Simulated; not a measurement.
**Geometry relaxation, with input and output: Ge$_{2}$H$_{8}$O**

System: Ge$_{2}$H$_{8}$O.
Method: RKS PBE0/def2-SVP.

The input holds or restrains some coordinates. It belongs to a series of runs on one base structure; here: pulled along the bonds that form and break, towards end A.

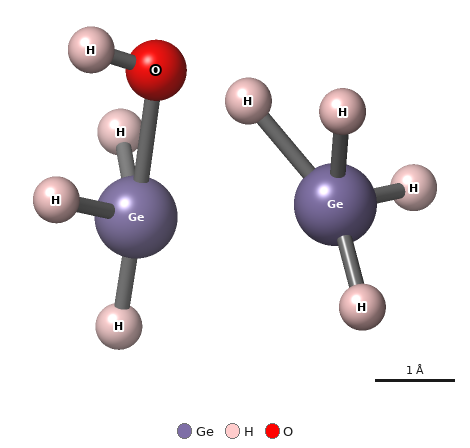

**Figure 1.** The starting structure (ball-and-stick view, seen at a tilt). Sticks mark near contacts.

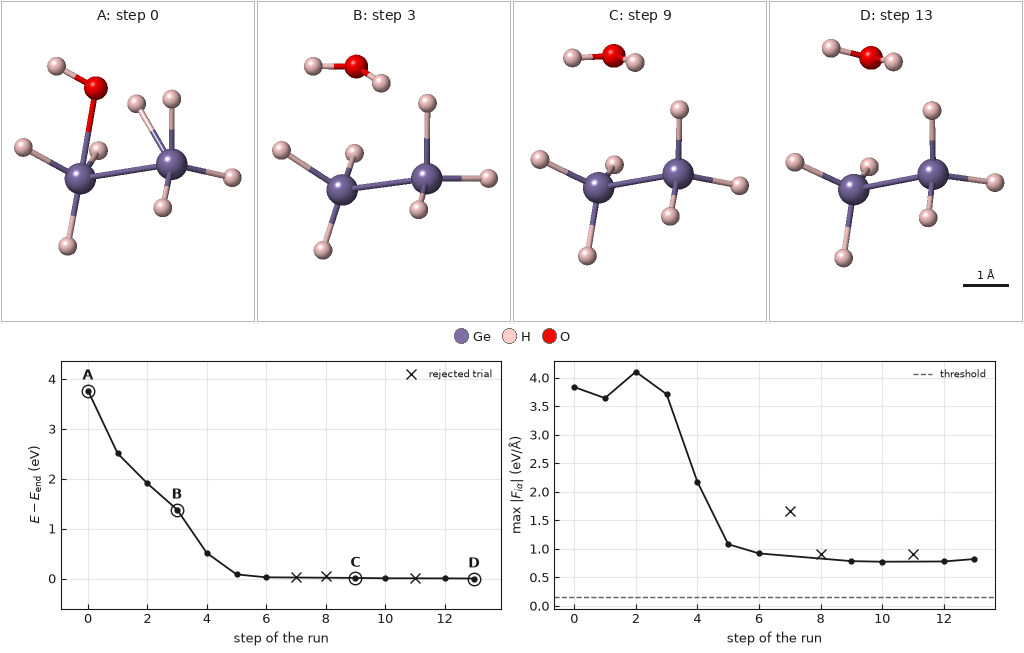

**Figure 2.** Frames of the restrained relaxation (ball-and-stick view, seen at a tilt) above the curves, on which the letters mark them (the first geometry is step 0 here and step 1 in the log).

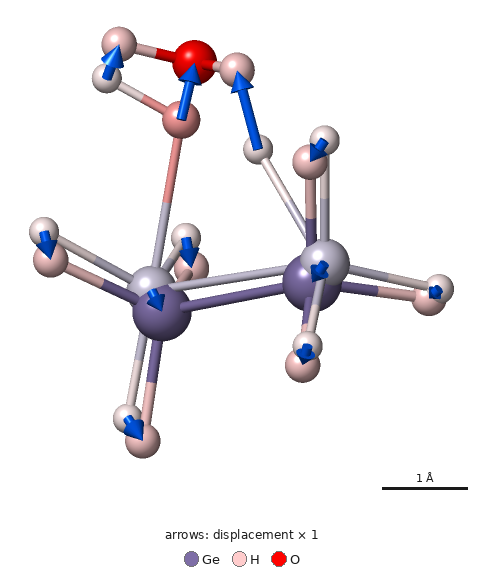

**Figure 3.** Start (faint) and end (solid) with the displacements as blue arrows, at true length (ball-and-stick view, seen at a tilt). The two geometries are laid on each other by the best rigid fit. The atom that moves furthest after the best rigid fit is H11 (0.97 Å). By element the largest moves are H 0.97 Å, O 0.70 Å, Ge 0.30 Å. Among the contacts that change: Ge2–H11 1.735 → 2.754 Å, Ge1–O9 2.070 → 2.975 Å, Ge1–Ge2 2.750 → 2.406 Å, O9–H11 1.277 → 0.983 Å. New bonds form: O9–H11 (1.28 → 0.98 Å). Bonds break: Ge1–O9 (2.07 → 2.97 Å), Ge2–H11 (1.73 → 2.75 Å). Among the angles that change: Ge2–Ge1–H7 109.5° → 112.7°, H3–Ge2–H4 109.4° → 106.3°, H6–Ge1–H8 109.5° → 106.6°. The energy falls by 3.769 eV in 13 geometry steps. The largest force component goes from 3.8 to 0.82 eV/Å. The line search rejected the trial steps at points 7, 8, 11 (counted from 0) and went back. (Atoms are counted from 1 in the order of the input.)

The input and output of the run follow.

Input file
```yaml
crystal:
  periodic: [false, false, false]
  atoms:
    - { symbol: Ge, position_ang: [0.0, 0.0, 0.0] }
    - { symbol: Ge, position_ang: [0.0, 0.0, 2.75] }
    - { symbol: H, position_ang: [-1.3958, -0.4318, 3.2674] }
    - { symbol: H, position_ang: [1.0719, -0.9929, 3.2674] }
    - { symbol: H, position_ang: [0.324, 1.4247, 3.2674] }
    - { symbol: H, position_ang: [1.4616, 0.0, -0.5162] }
    - { symbol: H, position_ang: [-0.73, 1.2648, -0.5162] }
    - { symbol: H, position_ang: [-0.73, -1.2648, -0.5162] }
    - { symbol: O, position_ang: [-1.9644, 0.0, 0.6527] }
    - { symbol: H, position_ang: [-2.5095, -0.6297, 0.0813] }
    - { symbol: H, position_ang: [-1.4713, 0.0, 1.8309] }
basis:
  gaussian: { orbitals: def2-SVP }
hamiltonian:
  xc: pbe0
relax:
  f_tol: 0.15
  max_steps: 25
  restrain:
    - { distance: [0, 8], at: 2.97, k: 30.0 }
    - { distance: [10, 1], at: 2.75, k: 30.0 }
    - { distance: [0, 1], at: 2.4, k: 30.0 }
    - { distance: [10, 8], at: 1.01, k: 30.0 }
```

Run as:
```bash
dft run input.yaml --threads 4 --pin off --max-ram 5120MiB --backend cpu --events-out ev --progress --plain --runs-dir out
```

The program's output
```
The last accepted step is kept in [file] (removed where the run ends without a failure and the disk answers)
Engine: dft, aarch64-unknown-linux-gnu
Functional definition: PBE0
  parameter a = 0.25
  parameter kappa = 0.804
  parameter beta = 0.06672455060314922
  exchange = (1 - a)*pbe_x(kappa = kappa, mu = beta*pi^2/3) + a*exact_x
  correlation = pbe_c(beta = beta)
1268 factors; integrals over basis functions are off by at most 4.6e-4 eV
mean field evaluation 1: about -115173.2447 eV, gradient 4.9e1 eV
mean field evaluation 2: about -115157.3593 eV, gradient 9.9e1 eV
mean field evaluation 4: about -115177.3508 eV, gradient 3.3e0 eV
mean field evaluation 8: about -115177.3759 eV, gradient 2.9e-2 eV
mean field evaluation 16: about -115177.3759 eV, gradient 1.3e-5 eV
mean field -115177.37593392 eV, -4232.6904955421 hartree, gradient 1.3e-5 eV, S^2 0.000000; 0 other end points of the search recorded, 0 dependent functions left out
the calculation of the forces begins
reference -115177.37596447 eV, -4232.6904966650 hartree; 40, 40 occupied and 78, 78 virtual orbitals, 1268 factors
relax step   1: F+E_penalty+E_count = -115177.37593392 eV  Δ(F+E_penalty+E_count) = +0.000e0 eV  max|allowed force component| = 3.836e0 eV/Å  E_restraint = 30.51875003 eV  max|allowed force component, restraints' pulls added| = 3.207e1 eV/Å  Δτ_max = 0.0000 Å  (27 SCF iters, accepted)
  distance Ge 0 - O 8 = 2.0700 Å
  distance H 10 - Ge 1 = 1.7348 Å
  distance Ge 0 - Ge 1 = 2.7500 Å
  distance H 10 - O 8 = 1.2772 Å
these checks for a lower state are left out or cut short: starts, cluster_reference, orbital_swaps, neighbouring_geometries, increment
1268 factors; integrals over basis functions are off by at most 4.5e-4 eV
mean field -115178.63763146 eV, -4232.7368620714 hartree, gradient 5.9e-5 eV, S^2 0.000000; 0 other end points of the search recorded, 0 dependent functions left out
[... from here on the field's lines of each further geometry are left out, up to the last ...]
relax step   2: F+E_penalty+E_count = -115178.63763146 eV  Δ(F+E_penalty+E_count) = -1.262e0 eV  max|allowed force component| = 3.642e0 eV/Å  E_restraint = 15.71952965 eV  max|allowed force component, restraints' pulls added| = 2.261e1 eV/Å  Δτ_max = 0.1948 Å  (30 SCF iters, accepted)
relax step   3: F+E_penalty+E_count = -115179.23760999 eV  Δ(F+E_penalty+E_count) = -6.000e-1 eV  max|allowed force component| = 4.104e0 eV/Å  E_restraint = 6.36201882 eV  max|allowed force component, restraints' pulls added| = 1.429e1 eV/Å  Δτ_max = 0.1947 Å  (29 SCF iters, accepted)
relax step   4: F+E_penalty+E_count = -115179.76300989 eV  Δ(F+E_penalty+E_count) = -5.254e-1 eV  max|allowed force component| = 3.711e0 eV/Å  E_restraint = 1.57859452 eV  max|allowed force component, restraints' pulls added| = 8.332e0 eV/Å  Δτ_max = 0.1949 Å  (28 SCF iters, accepted)
relax step   5: F+E_penalty+E_count = -115180.63261284 eV  Δ(F+E_penalty+E_count) = -8.696e-1 eV  max|allowed force component| = 2.176e0 eV/Å  E_restraint = 0.12219139 eV  max|allowed force component, restraints' pulls added| = 1.670e0 eV/Å  Δτ_max = 0.1948 Å  (27 SCF iters, accepted)
relax step   6: F+E_penalty+E_count = -115181.06160742 eV  Δ(F+E_penalty+E_count) = -4.290e-1 eV  max|allowed force component| = 1.081e0 eV/Å  E_restraint = 0.01237778 eV  max|allowed force component, restraints' pulls added| = 5.757e-1 eV/Å  Δτ_max = 0.1944 Å  (26 SCF iters, accepted)
relax step   7: F+E_penalty+E_count = -115181.12071647 eV  Δ(F+E_penalty+E_count) = -5.911e-2 eV  max|allowed force component| = 9.195e-1 eV/Å  E_restraint = 0.01045849 eV  max|allowed force component, restraints' pulls added| = 2.355e-1 eV/Å  Δτ_max = 0.1998 Å  (26 SCF iters, accepted)
relax step   8: F+E_penalty+E_count = -115181.10965951 eV  Δ(F+E_penalty+E_count) = +1.106e-2 eV  max|allowed force component| = 1.667e0 eV/Å  E_restraint = 0.00794541 eV  max|allowed force component, restraints' pulls added| = 1.459e0 eV/Å  Δτ_max = 0.1942 Å  (26 SCF iters, rejected (line search))
relax step   9: F+E_penalty+E_count = -115181.10266538 eV  Δ(F+E_penalty+E_count) = +1.805e-2 eV  max|allowed force component| = 9.013e-1 eV/Å  E_restraint = 0.01185462 eV  max|allowed force component, restraints' pulls added| = 2.746e-1 eV/Å  Δτ_max = 0.0971 Å  (26 SCF iters, rejected (line search))
relax step  10: F+E_penalty+E_count = -115181.13246767 eV  Δ(F+E_penalty+E_count) = -1.175e-2 eV  max|allowed force component| = 7.840e-1 eV/Å  E_restraint = 0.01159117 eV  max|allowed force component, restraints' pulls added| = 1.814e-1 eV/Å  Δτ_max = 0.0464 Å  (23 SCF iters, accepted)
relax step  11: F+E_penalty+E_count = -115181.13950670 eV  Δ(F+E_penalty+E_count) = -7.039e-3 eV  max|allowed force component| = 7.738e-1 eV/Å  E_restraint = 0.01237770 eV  max|allowed force component, restraints' pulls added| = 6.943e-2 eV/Å  Δτ_max = 0.1000 Å  (23 SCF iters, accepted)
relax step  12: F+E_penalty+E_count = -115181.13674673 eV  Δ(F+E_penalty+E_count) = +2.760e-3 eV  max|allowed force component| = 9.071e-1 eV/Å  E_restraint = 0.01219923 eV  max|allowed force component, restraints' pulls added| = 6.182e-1 eV/Å  Δτ_max = 0.1449 Å  (27 SCF iters, rejected (line search))
relax step  13: F+E_penalty+E_count = -115181.14158656 eV  Δ(F+E_penalty+E_count) = -2.080e-3 eV  max|allowed force component| = 7.782e-1 eV/Å  E_restraint = 0.01209567 eV  max|allowed force component, restraints' pulls added| = 2.361e-1 eV/Å  Δτ_max = 0.0708 Å  (23 SCF iters, accepted)
the calculation of the forces begins
reference -115181.14452207 eV, -4232.8289886024 hartree; 40, 40 occupied and 78, 78 virtual orbitals, 1268 factors
relax step  14: F+E_penalty+E_count = -115181.14449260 eV  Δ(F+E_penalty+E_count) = -2.906e-3 eV  max|allowed force component| = 8.210e-1 eV/Å  E_restraint = 0.01219540 eV  max|allowed force component, restraints' pulls added| = 2.655e-2 eV/Å  Δτ_max = 0.0750 Å  (23 SCF iters, accepted)
  distance Ge 0 - O 8 = 2.9749 Å
  distance H 10 - Ge 1 = 2.7539 Å
  distance Ge 0 - Ge 1 = 2.4061 Å
  distance H 10 - O 8 = 0.9829 Å
1268 factors; integrals over basis functions are off by at most 4.6e-4 eV
mean field -115181.14449260 eV, -4232.8289875192 hartree, gradient 2.7e-5 eV, S^2 0.000000; 1 other end points of the search recorded, 0 dependent functions left out
the calculation of the forces begins
reference -115181.14452208 eV, -4232.8289886024 hartree; 40, 40 occupied and 78, 78 virtual orbitals, 1268 factors
Total energy: -115181.14452208 eV, -4232.8289886024 hartree
Atom 0 at     0.268826     0.024909     0.128235 Å, force     0.162804     0.007405    -0.218870 eV/Å
Atom 1 at     0.187900     0.004132     2.532878 Å, force     0.107034     0.005226     0.223331 eV/Å
Atom 2 at    -1.171236    -0.509479     3.068677 Å, force     0.001978    -0.007014     0.005450 eV/Å
Atom 3 at     1.266384    -0.927963     3.120775 Å, force    -0.008119     0.005754    -0.003816 eV/Å
Atom 4 at     0.397941     1.412220     3.120019 Å, force    -0.007095    -0.001456    -0.004998 eV/Å
Atom 5 at     1.766267    -0.014146    -0.265940 Å, force    -0.001459     0.000387    -0.002366 eV/Å
Atom 6 at    -0.351681     1.289033    -0.473319 Å, force     0.006627    -0.001972     0.003089 eV/Å
Atom 7 at    -0.372680    -1.246181    -0.455090 Å, force    -0.010487    -0.007353    -0.000973 eV/Å
Atom 8 at    -2.631962     0.149196     0.776363 Å, force     0.038442    -0.214488     0.799633 eV/Å
Atom 9 at    -2.872893    -0.666809     0.323543 Å, force    -0.003401    -0.009983     0.020548 eV/Å
Atom 10 at    -2.430366    -0.144613     1.692358 Å, force    -0.286325     0.223493    -0.821028 eV/Å
Dipole moment:    -0.120611    -0.304739     0.088455 e Å
```

Trajectory as extended XYZ (Å, eV, eV/Å), 10 of the 14 frames kept, from step=1 to step=14
```
11
Properties=species:S:1:pos:R:3:forces:R:3 step=1 energy=-115177.37593
Ge    0.0000    0.0000    0.0000   -0.5756   0.2823   0.0843
Ge    0.0000    0.0000    2.7500    2.6713   0.4696  -0.4792
H    -1.3958   -0.4318    3.2674   -0.1829   0.0451   0.2201
H     1.0719   -0.9929    3.2674   -0.3807   0.0487   0.0587
H     0.3240    1.4247    3.2674   -0.1717  -0.2504   0.1368
H     1.4616    0.0000   -0.5162    0.4111  -0.0534   0.3917
H    -0.7300    1.2648   -0.5162    1.0779   0.3583  -0.4724
H    -0.7300   -1.2648   -0.5162    1.1530  -0.5352  -0.5690
O    -1.9644    0.0000    0.6527   -1.5294   0.0580   2.3887
H    -2.5095   -0.6297    0.0813    0.6743   0.7463   2.0763
H    -1.4713    0.0000    1.8309   -3.1471  -1.1694  -3.8359
11
Properties=species:S:1:pos:R:3:forces:R:3 step=2 energy=-115178.63763
Ge    0.1054    0.0025    0.0347   -2.3702   0.2779   0.4950
Ge    0.1319    0.0032    2.7507   -0.9640   0.4645  -1.5329
H    -1.3822   -0.4273    3.2639    1.1287   0.3547  -0.4669
H     1.0783   -0.9995    3.2720    0.7410  -0.7387   0.6198
H     0.3253    1.4262    3.2701    0.1561   0.0854   0.2009
H     1.4764   -0.0004   -0.5161    1.5331  -0.0724  -0.3129
H    -0.7161    1.2618   -0.5171    1.2481  -0.3856   0.1369
H    -0.7152   -1.2627   -0.5176    1.3064   0.2598   0.0966
O    -2.1009    0.0105    0.7148   -0.3261   1.2845   2.3446
H    -2.5144   -0.6337    0.0914    0.5395   0.0144   2.0613
H    -1.6322   -0.0104    1.7217   -2.9925  -1.5445  -3.6424
11
Properties=species:S:1:pos:R:3:forces:R:3 step=4 energy=-115179.76301
Ge    0.2712    0.0066    0.1455   -3.7113   0.2503  -0.5115
Ge    0.3148    0.0224    2.6702   -3.2311   0.2672  -0.5620
H    -1.3074   -0.4111    3.2312    1.9386   0.4126  -0.8759
H     1.1197   -1.0310    3.2974    1.0293  -0.7624   0.5843
H     0.3418    1.4305    3.2717    0.4690   0.0668  -0.0130
H     1.5495   -0.0039   -0.5423    1.8355  -0.0898  -0.6209
H    -0.6641    1.2273   -0.4887    1.3694  -0.8794   0.8173
H    -0.6623   -1.2314   -0.4900    1.3764   0.7826   0.8040
O    -2.4388    0.0622    0.7740   -1.8753   1.3209  -1.3816
H    -2.5040   -0.6468    0.1166    0.5505  -0.0615   1.2289
H    -1.9639   -0.0545    1.5830    0.2490  -1.3073   0.5304
11
Properties=species:S:1:pos:R:3:forces:R:3 step=5 energy=-115180.63261
Ge    0.2610    0.0144    0.1827   -1.7025   0.0873  -1.0771
Ge    0.3224    0.0213    2.6260   -2.1756  -0.0143   0.3702
H    -1.1998   -0.3935    3.1689    1.2100   0.2300  -0.6682
H     1.1602   -1.0339    3.3027    0.5689  -0.1918   0.1217
H     0.3851    1.4256    3.2571    0.4234  -0.0384  -0.1348
H     1.5869   -0.0103   -0.5313    0.7459  -0.0491  -0.0455
H    -0.5942    1.2090   -0.4355    0.7551  -0.3944   0.5811
H    -0.5868   -1.2134   -0.4325    0.7764   0.4181   0.6286
O    -2.6291    0.0931    0.7464   -0.3593  -0.0799  -0.3045
H    -2.5064   -0.6471    0.1188    0.0651   0.4715   0.9491
H    -2.1429   -0.0949    1.5652   -0.3074  -0.4391  -0.4206
11
Properties=species:S:1:pos:R:3:forces:R:3 step=7 energy=-115181.12072
Ge    0.2133    0.0335    0.1417    0.2110  -0.0134  -0.2442
Ge    0.1905    0.0210    2.5506   -0.0770   0.0119   0.2316
H    -1.1936   -0.4229    3.1062    0.1259   0.0266  -0.0101
H     1.2297   -0.9776    3.0952   -0.0003   0.0170   0.0205
H     0.4843    1.4221    3.1292   -0.0093  -0.0881  -0.0389
H     1.7113   -0.0314   -0.2528   -0.0528   0.0127  -0.0525
H    -0.4078    1.3069   -0.4495    0.0558  -0.0756   0.0044
H    -0.4479   -1.2423   -0.4424    0.0535   0.1409   0.0800
O    -2.6938    0.1260    0.7757    0.2201  -0.4252   0.9195
H    -2.6211   -0.6782    0.2481   -0.1098   0.0294  -0.0422
H    -2.4085   -0.1868    1.6666   -0.4171   0.3638  -0.8681
11
Properties=species:S:1:pos:R:3:forces:R:3 step=8 energy=-115181.10966 accepted=F
Ge    0.2591    0.0511    0.1399    0.0730  -0.1173  -0.2618
Ge    0.1802    0.0155    2.5468    0.1938   0.0596   0.2089
H    -1.1887   -0.4294    3.1170   -0.0079  -0.0008  -0.0461
H     1.2214   -0.9730    3.1082   -0.0001   0.0047   0.0100
H     0.4787    1.4126    3.1240   -0.0167  -0.0215   0.0179
H     1.7463   -0.0151   -0.2909   -0.0132   0.0091   0.0574
H    -0.3576    1.3159   -0.4617    0.0027   0.0193   0.0080
H    -0.4139   -1.2177   -0.4253    0.0423   0.0412  -0.0084
O    -2.6450    0.1295    0.7610   -0.1237  -1.6673   0.3626
H    -2.8062   -0.7264    0.2817    0.1970   1.2536   0.6065
H    -2.4178   -0.1924    1.6677   -0.3471   0.4195  -0.9548
11
Properties=species:S:1:pos:R:3:forces:R:3 step=10 energy=-115181.13247
Ge    0.2287    0.0378    0.1419    0.1524  -0.0166  -0.2367
Ge    0.1840    0.0177    2.5472    0.0791   0.0175   0.2315
H    -1.1893   -0.4282    3.1087    0.0238  -0.0040  -0.0047
H     1.2290   -0.9704    3.1008   -0.0036   0.0034   0.0111
H     0.4779    1.4147    3.1264   -0.0095  -0.0221  -0.0113
H     1.7192   -0.0289   -0.2678    0.0033   0.0089  -0.0224
H    -0.3928    1.3043   -0.4541    0.0300  -0.0068  -0.0029
H    -0.4397   -1.2292   -0.4347    0.0246   0.0393   0.0258
O    -2.6763    0.1271    0.7746    0.1252  -0.4319   0.7520
H    -2.6659   -0.6879    0.2555   -0.0763   0.1131   0.0416
H    -2.4181   -0.1868    1.6701   -0.3489   0.2992  -0.7840
11
Properties=species:S:1:pos:R:3:forces:R:3 step=11 energy=-115181.13951
Ge    0.2410    0.0370    0.1403    0.1493  -0.0097  -0.2360
Ge    0.1850    0.0208    2.5459    0.1117   0.0101   0.2353
H    -1.1822   -0.4335    3.1143    0.0094  -0.0042  -0.0178
H     1.2362   -0.9581    3.1058   -0.0050   0.0010   0.0037
H     0.4732    1.4182    3.1255   -0.0138  -0.0057  -0.0098
H     1.7338   -0.0271   -0.2646    0.0050   0.0053  -0.0051
H    -0.3683    1.3063   -0.4636    0.0092  -0.0140   0.0080
H    -0.4204   -1.2299   -0.4389    0.0075   0.0252   0.0161
O    -2.6629    0.1283    0.7831    0.0907  -0.3525   0.7559
H    -2.7645   -0.6712    0.2528   -0.0342   0.0425   0.0235
H    -2.4146   -0.2206    1.6679   -0.3298   0.3019  -0.7738
11
Properties=species:S:1:pos:R:3:forces:R:3 step=13 energy=-115181.14159
Ge    0.2559    0.0367    0.1362    0.1352  -0.0092  -0.2176
Ge    0.1868    0.0192    2.5413    0.1195   0.0079   0.2213
H    -1.1813   -0.4435    3.0993    0.0018  -0.0065  -0.0082
H     1.2377   -0.9544    3.1107    0.0000   0.0037   0.0065
H     0.4603    1.4186    3.1221   -0.0089  -0.0009   0.0004
H     1.7499   -0.0212   -0.2659    0.0048   0.0020  -0.0012
H    -0.3544    1.3062   -0.4646    0.0035  -0.0021   0.0010
H    -0.4046   -1.2287   -0.4415    0.0069   0.0032  -0.0020
O    -2.6459    0.1290    0.7820    0.0129  -0.5169   0.6507
H    -2.8314   -0.6757    0.2754    0.0303   0.2190   0.1273
H    -2.4165   -0.2158    1.6735   -0.3059   0.2998  -0.7782
11
Properties=species:S:1:pos:R:3:forces:R:3 step=14 energy=-115181.14449
Ge    0.2688    0.0249    0.1282    0.1628   0.0074  -0.2189
Ge    0.1879    0.0041    2.5329    0.1070   0.0052   0.2233
H    -1.1712   -0.5095    3.0687    0.0020  -0.0070   0.0054
H     1.2664   -0.9280    3.1208   -0.0081   0.0058  -0.0038
H     0.3979    1.4122    3.1200   -0.0071  -0.0015  -0.0050
H     1.7663   -0.0141   -0.2659   -0.0015   0.0004  -0.0024
H    -0.3517    1.2890   -0.4733    0.0066  -0.0020   0.0031
H    -0.3727   -1.2462   -0.4551   -0.0105  -0.0074  -0.0010
O    -2.6320    0.1492    0.7764    0.0384  -0.2145   0.7996
H    -2.8729   -0.6668    0.3235   -0.0034  -0.0100   0.0205
H    -2.4304   -0.1446    1.6924   -0.2863   0.2235  -0.8210
```

Summary

```tsv
quantity	value
outcome	converged under the restraints of the input
total energy	−115181.1445 eV
mean-field energy	−115181.1445 eV
largest force (length of the vector) at the end, held atoms and coordinates included	0.898 eV/Å
hardware	4 threads of Arm Neoverse V2, 24 GiB of memory available, shared host
wall time	25 s (CPU time 89 s)
peak memory	0.32 GiB
```
